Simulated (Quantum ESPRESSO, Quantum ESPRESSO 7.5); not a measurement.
**KMgF3 (cubic perovskite type): gap and tunnelling decay against the lattice constant**

Wanted: energy, gap and decay constants of KMgF3 (cubic perovskite type) over a range of lattice constants.

Method: plane-wave DFT, PBE, GBRV ultrasoft pseudopotentials, in Quantum ESPRESSO 7.5.

## (1) Set-up

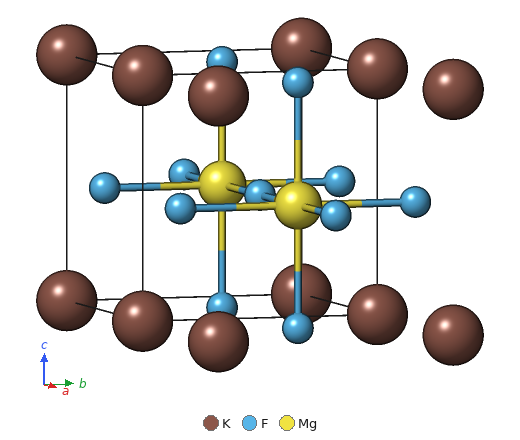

Start, viewed from the side, with the c axis up; potassium brown, fluorine blue, magnesium yellow. 2×1×1 cells are drawn. Some periodic images of atoms are drawn too.

## (2) Self-consistent run, a = 3.905 Å

pwcond needs a cell whose third axis lies along the current and stands perpendicular to the other two.

The input, a0.scf.in:

```
&control
  prefix = 'a0.scf'
  outdir = './out'
  pseudo_dir = './pseudo'
  calculation = 'scf'
  tprnfor = .true.
/
&system
  ibrav = 0
  nat = 5
  ntyp = 3
  ecutwfc = 40
  ecutrho = 200
  occupations = 'fixed'
  nbnd = 24
/
&electrons
  conv_thr = 1e-09
  mixing_beta = 0.6
  electron_maxstep = 120
/
ATOMIC_SPECIES
  K   39.0983  k_pbe_v1.4.uspp.F.UPF
  F   18.9984  f_pbe_v1.4.uspp.F.UPF
  Mg  24.3050  mg_pbe_v1.4.uspp.F.UPF
CELL_PARAMETERS angstrom
  3.90500000000000 0.00000000000000 0.00000000000000
  0.00000000000000 3.90500000000000 0.00000000000000
  0.00000000000000 0.00000000000000 3.90500000000000
ATOMIC_POSITIONS crystal
  K   0.000000000000 0.000000000000 0.000000000000
  F   0.500000000000 0.500000000000 0.000000000000
  Mg  0.500000000000 0.500000000000 0.500000000000
  F   0.500000000000 0.000000000000 0.500000000000
  F   0.000000000000 0.500000000000 0.500000000000
K_POINTS automatic
  6 6 6 0 0 0
```

Started as:

```bash
OMP_NUM_THREADS=1 mpirun -n 2 pw.x -nk 2 -in a0.scf.in > a0.scf.out
```

Output:

```text
Program PWSCF v.7.5 starts
[citation notice left out]

     Parallel version (MPI & OpenMP), running on       2 processor cores
     Number of MPI processes:                 2
     Threads/MPI process:                     1

     MPI processes distributed on     1 nodes
[...]
Current dimensions of program PWSCF are:
     Max number of different atomic species (ntypx) = 10
     Max number of k-points (npk) =  40000
     Max angular momentum in pseudopotentials (lmaxx) =  4
     Message from routine setup:
     using ibrav=0 with symmetry is DISCOURAGED, use correct ibrav instead

     K-points division:     npool     =       2
     Subspace diagonalization in iterative solution of the eigenvalue problem:
     a serial algorithm will be used

     G-vector sticks info
     --------------------
     sticks:   dense  smooth     PW     G-vecs:    dense   smooth      PW
     Sum         869     681    221                19213    13613    2373

     Using Slab Decomposition

     bravais-lattice index     =            0
     lattice parameter (alat)  =       7.3794  a.u.
     unit-cell volume          =     401.8461 (a.u.)^3
     number of atoms/cell      =            5
     number of atomic types    =            3
     number of electrons       =        40.00
     number of Kohn-Sham states=           24
     kinetic-energy cutoff     =      40.0000  Ry
     charge density cutoff     =     200.0000  Ry
     scf convergence threshold =      1.0E-09
     mixing beta               =       0.6000
     number of iterations used =            8  plain     mixing
     Exchange-correlation=  SLA  PW   PBX  PBC
                           (   1   4   3   4   0   0   0)

     celldm(1)=   7.379381  celldm(2)=   0.000000  celldm(3)=   0.000000
     celldm(4)=   0.000000  celldm(5)=   0.000000  celldm(6)=   0.000000

     crystal axes: (cart. coord. in units of alat)
               a(1) = (   1.000000   0.000000   0.000000 )
               a(2) = (   0.000000   1.000000   0.000000 )
               a(3) = (   0.000000   0.000000   1.000000 )

     reciprocal axes: (cart. coord. in units 2 pi/alat)
               b(1) = (  1.000000  0.000000  0.000000 )
               b(2) = (  0.000000  1.000000  0.000000 )
               b(3) = (  0.000000  0.000000  1.000000 )

     PseudoPot. # 1 for K  read from file:
     ./pseudo/k_pbe_v1.4.uspp.F.UPF
     Pseudo is Ultrasoft + core correction, Zval =  9.0
     Generated by new atomic code, or converted to UPF format
     Using radial grid of  841 points,  6 beta functions with:
                l(1) =   0
                l(2) =   0
                l(3) =   1
                l(4) =   1
                l(5) =   2
                l(6) =   2
     Q(r) pseudized with  6 coefficients,  rinner =    1.500   1.500   1.500
                                                       1.500   1.500

     PseudoPot. # 2 for F  read from file:
     ./pseudo/f_pbe_v1.4.uspp.F.UPF
     Pseudo is Ultrasoft, Zval =  7.0
     Generated by new atomic code, or converted to UPF format
     Using radial grid of  799 points,  4 beta functions with:
                l(1) =   0
                l(2) =   0
                l(3) =   1
                l(4) =   1
     Q(r) pseudized with  8 coefficients,  rinner =    0.950   0.950   0.950

     PseudoPot. # 3 for Mg read from file:
     ./pseudo/mg_pbe_v1.4.uspp.F.UPF
     Pseudo is Ultrasoft, Zval = 10.0
     Generated by new atomic code, or converted to UPF format
     Using radial grid of  821 points,  7 beta functions with:
                l(1) =   0
                l(2) =   0
                l(3) =   0
                l(4) =   1
                l(5) =   1
                l(6) =   2
                l(7) =   2
     Q(r) pseudized with  8 coefficients,  rinner =    1.200   1.200   1.200
                                                       1.200   1.200

     atomic species   valence    mass     pseudopotential
     K                 9.00    39.09830     K ( 1.00)
     F                 7.00    18.99840     F ( 1.00)
     Mg               10.00    24.30500     Mg( 1.00)

     48 Sym. Ops., with inversion, found

   Cartesian axes

     site n.     atom                  positions (alat units)
         1        K      tau(   1) = (   0.0000000   0.0000000   0.0000000  )
         2        F      tau(   2) = (   0.5000000   0.5000000   0.0000000  )
         3        Mg     tau(   3) = (   0.5000000   0.5000000   0.5000000  )
         4        F      tau(   4) = (   0.5000000   0.0000000   0.5000000  )
         5        F      tau(   5) = (   0.0000000   0.5000000   0.5000000  )

     number of k points=    20
                       cart. coord. in units 2pi/alat
        k(    1) = (   0.0000000   0.0000000   0.0000000), wk =   0.0092593
        k(    2) = (   0.0000000   0.0000000   0.1666667), wk =   0.0555556
        k(    3) = (   0.0000000   0.0000000   0.3333333), wk =   0.0555556
        k(    4) = (   0.0000000   0.0000000  -0.5000000), wk =   0.0277778
        k(    5) = (   0.0000000   0.1666667   0.1666667), wk =   0.1111111
        k(    6) = (   0.0000000   0.1666667   0.3333333), wk =   0.2222222
        k(    7) = (   0.0000000   0.1666667  -0.5000000), wk =   0.1111111
        k(    8) = (   0.0000000   0.3333333   0.3333333), wk =   0.1111111
        k(    9) = (   0.0000000   0.3333333  -0.5000000), wk =   0.1111111
        k(   10) = (   0.0000000  -0.5000000  -0.5000000), wk =   0.0277778
[...]
k(   20) = (  -0.5000000  -0.5000000  -0.5000000), wk =   0.0092593

     Dense  grid:    19213 G-vectors     FFT dimensions: (  36,  36,  36)

     Smooth grid:    13613 G-vectors     FFT dimensions: (  30,  30,  30)

     Estimated max dynamical RAM per process >      56.61 MB

     Estimated total dynamical RAM >     108.54 MB

     Initial potential from superposition of free atoms

     starting charge      39.1964, renormalised to      40.0000
     Starting wfcs are   25 randomized atomic wfcs

     total cpu time spent up to now is        0.9 secs

     per-process dynamical memory:    30.5 Mb

     Self-consistent Calculation

     iteration #  1     ecut=    40.00 Ry     beta= 0.60
     Davidson diagonalization with overlap
     ethr =  1.00E-02,  avg # of iterations =  7.2

     Threshold (ethr) on eigenvalues was too large:
     Diagonalizing with lowered threshold

     Davidson diagonalization with overlap
     ethr =  8.26E-04,  avg # of iterations =  2.6

     total cpu time spent up to now is        1.6 secs

     total energy              =    -328.77842053 Ry
     estimated scf accuracy    <       0.31165724 Ry

     iteration #  2     ecut=    40.00 Ry     beta= 0.60
[...]
total energy              =    -328.86130095 Ry
     estimated scf accuracy    <       0.09370895 Ry

     iteration #  3     ecut=    40.00 Ry     beta= 0.60
[...]
total energy              =    -328.87961421 Ry
     estimated scf accuracy    <       0.00270890 Ry

     iteration #  4     ecut=    40.00 Ry     beta= 0.60
[...]
total energy              =    -328.88001842 Ry
     estimated scf accuracy    <       0.00016969 Ry

     iteration #  5     ecut=    40.00 Ry     beta= 0.60
[...]
total energy              =    -328.88004573 Ry
     estimated scf accuracy    <       0.00000451 Ry

     iteration #  6     ecut=    40.00 Ry     beta= 0.60
[...]
total energy              =    -328.88004767 Ry
     estimated scf accuracy    <       0.00000049 Ry

     iteration #  7     ecut=    40.00 Ry     beta= 0.60
[...]
total energy              =    -328.88004784 Ry
     estimated scf accuracy    <          2.5E-09 Ry

     iteration #  8     ecut=    40.00 Ry     beta= 0.60
[...]
total energy              =    -328.88004785 Ry
     estimated scf accuracy    <          1.5E-09 Ry

     iteration #  9     ecut=    40.00 Ry     beta= 0.60
[...]
End of self-consistent calculation

          k = 0.0000 0.0000 0.0000 (  1743 PWs)   bands (ev):

   -67.1183 -33.9091 -33.9091 -33.9091 -22.1600 -16.8985 -16.1669 -16.1669
    -5.6530  -5.6530  -5.6530   0.8530   0.8530   0.8530   2.6927   2.6927
     2.6927   3.0616   3.0616   3.0616  11.1818  13.5572  13.5572  15.7642

          k = 0.0000 0.0000 0.1667 (  1739 PWs)   bands (ev):

   -67.1183 -33.9117 -33.9091 -33.9091 -22.1498 -16.8656 -16.2040 -16.1642
    -5.6432  -5.6351  -5.6351   0.8723   0.8820   0.8820   2.6205   2.6310
     2.6310   2.7825   3.0009   3.0009  11.6832  13.8201  13.8837  15.9360

          k = 0.0000 0.0000 0.3333 (  1727 PWs)   bands (ev):

   -67.1182 -33.9168 -33.9089 -33.9089 -22.1292 -16.7898 -16.2883 -16.1589
    -5.6246  -5.5983  -5.5983   0.9428   0.9428   0.9777   2.1959   2.4806
     2.5088   2.5088   2.8784   2.8784  12.8859  14.3753  14.5241  16.2888

          k = 0.0000 0.0000-0.5000 (  1686 PWs)   bands (ev):

   -67.1182 -33.9193 -33.9089 -33.9089 -22.1188 -16.7429 -16.3394 -16.1562
    -5.6139  -5.5790  -5.5790   0.9750   0.9750   1.1172   1.8317   2.4137
     2.4495   2.4495   2.8154   2.8154  13.9018  14.4916  14.6718  16.3820

          k = 0.0000 0.1667 0.1667 (  1727 PWs)   bands (ev):

   -67.1183 -33.9116 -33.9116 -33.9090 -22.1404 -16.8301 -16.2190 -16.1821
    -5.6698  -5.6178  -5.6040   0.6598   0.9224   1.1498   2.3135   2.5714
     2.5979   2.7334   2.9286   3.0282  12.1237  14.0717  14.1849  16.0332

          k = 0.0000 0.1667 0.3333 (  1725 PWs)   bands (ev):

   -67.1182 -33.9167 -33.9115 -33.9089 -22.1215 -16.7465 -16.2943 -16.1848
    -5.6679  -5.5999  -5.5825   0.5767   1.0105   1.3957   1.8459   2.3735
     2.4526   2.7422   2.7787   2.9573  13.2174  14.5782  14.8167  16.2212

[...]
highest occupied, lowest unoccupied level (ev):     3.3797   11.1818

!    total energy              =    -328.88004785 Ry
     estimated scf accuracy    <          7.3E-11 Ry

     The total energy is the sum of the following terms:
     one-electron contribution =    -175.56010723 Ry
     hartree contribution      =     105.49243243 Ry
     xc contribution           =     -54.63153675 Ry
     ewald contribution        =    -204.18083629 Ry

     convergence has been achieved in   9 iterations

     Forces acting on atoms (cartesian axes, Ry/au):

     atom    1 type  1   force =     0.00000000    0.00000000    0.00000000
     atom    2 type  2   force =     0.00000000    0.00000000    0.00000000
     atom    3 type  3   force =     0.00000000    0.00000000    0.00000000
     atom    4 type  2   force =     0.00000000    0.00000000    0.00000000
     atom    5 type  2   force =     0.00000000    0.00000000    0.00000000

     Total force =     0.000000     Total SCF correction =     0.000000

[...]
=------------------------------------------------------------------------------=
   JOB DONE.
=------------------------------------------------------------------------------=
```

It took 5.8 s on 2 MPI ranks of Intel Xeon 6975P-C (Granite Rapids), shared host; peak memory 0.22 GiB.

Numbers from this step:

| Property | Result |
| --- | --- |
| free energy | -4474.6410 eV |
| valence top, on the run's zero | 3.380 eV |
| conduction bottom, on the run's zero | 11.18 eV |
| gap by band count | 7.802 eV |

(Continued in part 2 of 4.)

[Logs are printed without paths, hosts, clocks, repeated set-up lines and the standing remarks that a program may print on its own settings, such as how far it seeks lower states.]

[Hosts, paths, dates, database ids (printed as entryN), source tags and the programs' standing remarks are cut or masked in the printed files.]

[Maps of the electrostatic potential energy from the unnamed code leave out the sawtooth potential of an applied field or a dipole correction, so their vacuum need not be flat; planar profiles and work functions include it.]
